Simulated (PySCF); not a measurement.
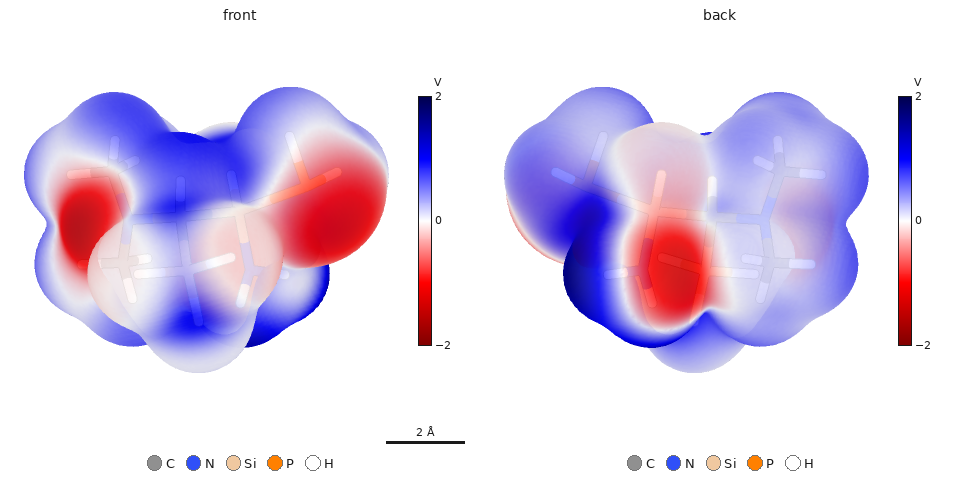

Figure. C3H15N2PSi2. The electrostatic potential painted on the density surface at 0.002 e/bohr³, seen from the front and from behind; red is negative and blue positive.

Geometry: GFN2-xTB.

All numbers below come from PBE0/pcSseg-1, SCF density, gas phase, non-relativistic (PySCF 2.14.0).

| atom | x (Å) | y (Å) | z (Å) |
| --- | --- | --- | --- |
| C | 1.7301 | 1.7578 | 0.1769 |
| N | 1.4195 | 0.4784 | -0.4193 |
| C | 1.9913 | -0.6043 | 0.3453 |
| C | 0.0001 | 0.3083 | -0.6971 |
| Si | -0.2256 | -1.0188 | -2.0613 |
| Si | -1.1703 | 0.0890 | 0.8158 |
| N | -0.9826 | -1.4817 | 1.5176 |
| P | -3.2606 | 0.4118 | 0.0228 |
| H | 1.3175 | 1.8694 | 1.1905 |
| H | 1.3331 | 2.5547 | -0.4510 |
| H | 2.8134 | 1.8699 | 0.2293 |
| H | 1.8083 | -1.5444 | -0.1703 |
| H | 1.5764 | -0.6731 | 1.3611 |
| H | 3.0689 | -0.4532 | 0.4135 |
| H | -0.3193 | 1.2429 | -1.1764 |
| H | -1.5576 | -0.8740 | -2.6490 |
| H | 0.8234 | -0.8152 | -3.0578 |
| H | -0.1136 | -2.3854 | -1.5284 |
| H | -0.9077 | 0.9968 | 1.9471 |
| H | -1.7027 | -1.8046 | 2.1453 |
| H | -0.7021 | -2.2413 | 0.9185 |
| H | -3.1254 | 1.7774 | -0.1388 |
| H | -3.8193 | 0.5665 | 1.2757 |

Which sites attract a positive test charge, and which a negative one?

Answer. A positive charge is drawn to the negative regions and a negative charge to the positive ones. The most negative region (about −1.4 V, or −32 kcal/mol for a unit charge) lies over N2, the most positive (about +1.6 V, or +37 kcal/mol for a unit charge) over H20. N2 is a likely acceptor of a hydrogen bond.

Timing: the PBE0/pcSseg-1 NMR shielding run behind this (23 atoms in its input) took 1.8 min on one thread of Arm Neoverse N1, with a peak memory of 1.1 GiB. The host was shared with other jobs, which can slow a run.
